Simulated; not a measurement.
# VGe₂P₄ monolayer: how its atoms lie

VGe₂P₄ monolayer; a = 3.515 Å in the plane. Cell and atoms were relaxed with PBE with D3(BJ) dispersion.

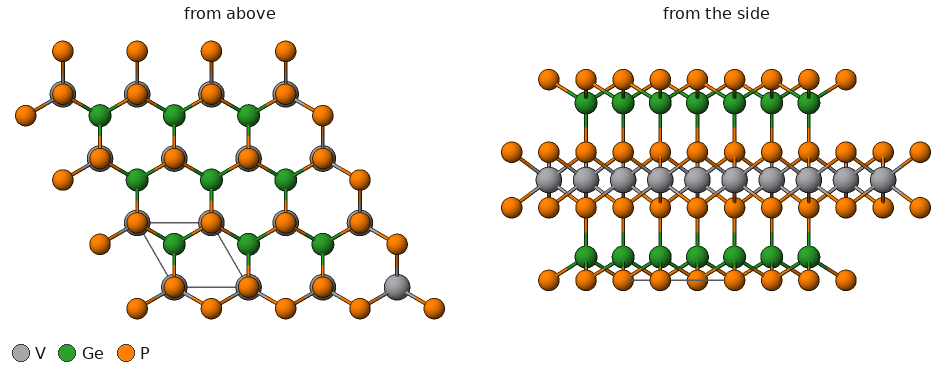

From bottom to top the planes hold P, Ge, P, V, P, Ge, P, and the layer measures 9.50 Å from the lowest to the highest nuclei. Each V has six P neighbours, 2.42 Å away, at the corners of a trigonal prism. Seen from above, the lower neighbours of V hide right under the upper ones, as in any trigonal prism that stands upright.

Cost of the run (cell relaxation, PBE-D3(BJ), spin-polarised, VGe2P4, 7 atoms, k-mesh 12×12×1, cutoff 420 eV): 1.8 min of wall time on 4 threads of Intel Xeon Platinum 8488C (Sapphire Rapids), shared host.
